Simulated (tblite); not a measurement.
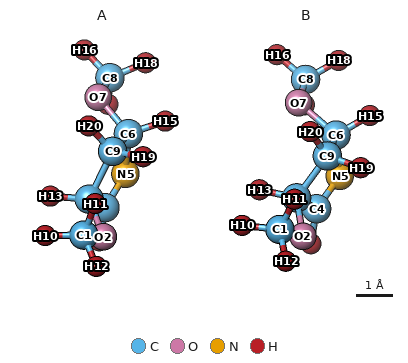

Two geometries of C6H11NO2, drawn at one scale. One is the start of a relaxation, the other its converged end. Style: ball-and-stick. Shown from a free direction.

The calculation used tblite 0.8.0, GFN2-xTB geometry optimisation, gas phase. 

Q: Which of the two is the end point?

A: Structure A is the relaxed one. The largest move after the best rigid fit is that of an H atom, 0.56 Å. By element the largest moves are H 0.56 Å, C 0.33 Å, N 0.30 Å, O 0.21 Å. Among the contacts that change: C–N 1.299 → 1.255 Å, C–C 1.513 → 1.545 Å, C–O 1.431 → 1.400 Å, C–C 1.482 → 1.512 Å. Bond angles that change, for instance: C–N–C 103.1° → 110.1°, C–C–H 108.9° → 113.3°, N–C–O 115.7° → 111.3°. Groups turn about C–C by about 20°. After 96 geometry steps the energy has fallen by 32.3 kJ/mol.

Time and hardware: the GFN2-xTB geometry optimisation behind this (20 atoms in its input) took 1.2 s of wall time on one thread of AMD EPYC 7R43, with a peak memory of 0.18 GiB. The host was shared with other jobs, which can slow a run.
